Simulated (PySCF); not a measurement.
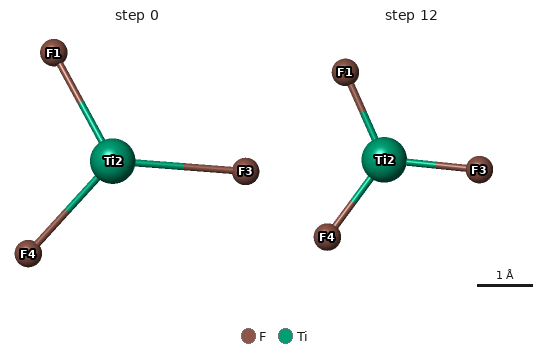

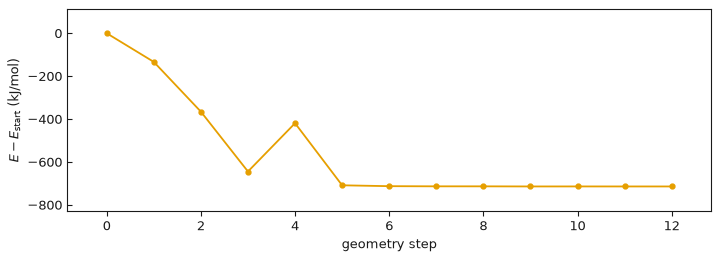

First and last geometry of a relaxation of TiF3 (multiplicity 2), with the history of the run. A ball-and-stick model, seen face on.

The start comes from GFN2-xTB. Its atoms were then displaced at random by about 0.03 Å.

Theory: PBE0-D3(BJ)/def2-SVP geometry optimisation, gas phase in PySCF 2.14.0, density-fitted response routines. 

Q: Read the history and describe the run.

A: It converged. The largest move after the best rigid fit is that of F3, 0.74 Å. Largest moves by element: F 0.74 Å, Ti 0.29 Å. Among the contacts that change: Ti2–F3 2.448 → 1.755 Å, Ti2–F4 2.336 → 1.754 Å, F1–Ti2 2.316 → 1.754 Å. Among the angles between lasting bonds that change: F1–Ti2–F4 105.6° → 119.5°, F3–Ti2–F4 125.8° → 120.5°. Over 12 geometry steps the energy falls by 714.0 kJ/mol.

Time and hardware: the PBE0-D3(BJ)/def2-SVP geometry optimisation behind this (4 atoms in its input) took 58 s of wall time on one thread of AMD EPYC 9R45, with a peak memory of 0.32 GiB. The host was shared with other jobs.
